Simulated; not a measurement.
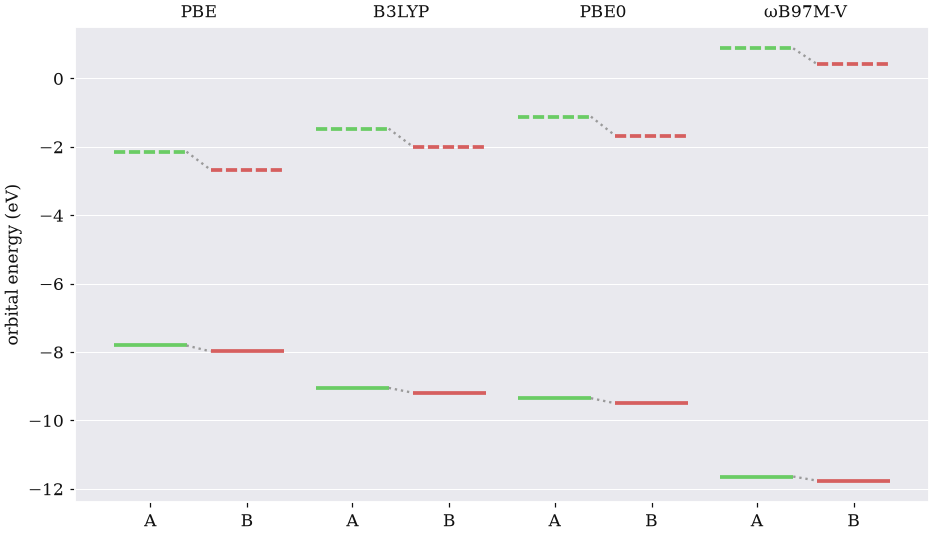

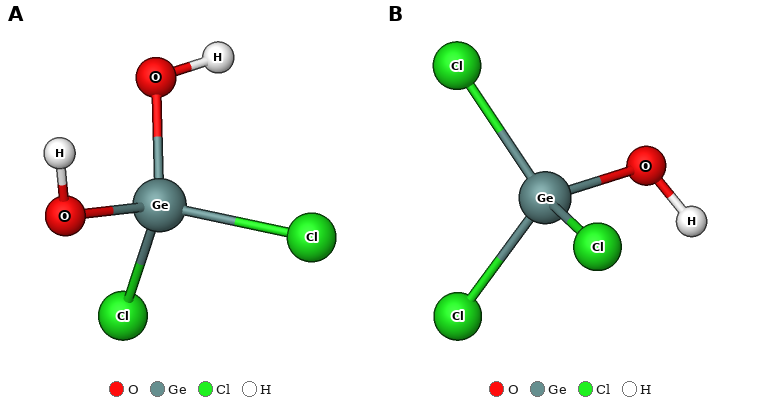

One change: A, GeH₂O₂Cl₂ (SMILES [OH][Ge]([OH])([Cl])[Cl]), becomes B, GeHOCl₃ (SMILES [OH][Ge]([Cl])([Cl])[Cl]). OH on Ge is replaced by Cl. HOMO (solid) and LUMO (dashed) computed in def2-TZVPP at PBE0-D4/def2-TZVP geometries, both minima by their frequencies, gas phase. Empty levels above zero depend strongly on the basis.

**What does the change do to HOMO and LUMO?**

PBE: the HOMO falls by 0.17 eV, the LUMO falls by 0.53 eV, and the separation goes from 5.67 to 5.31 eV. B3LYP: the HOMO falls by 0.14 eV, the LUMO falls by 0.53 eV, and the separation goes from 7.58 to 7.19 eV. PBE0: the HOMO falls by 0.15 eV, the LUMO falls by 0.55 eV, and the separation goes from 8.23 to 7.83 eV. ωB97M-V: the HOMO falls by 0.12 eV, the LUMO falls by 0.47 eV, and the separation goes from 12.52 to 12.18 eV.

**Do the functionals agree on the effect?**

They agree on the direction for both levels; the HOMO shift lies between −0.17 and −0.12 eV and the LUMO shift between −0.55 and −0.47 eV, while the separations themselves differ by up to 6.9 eV between functionals.
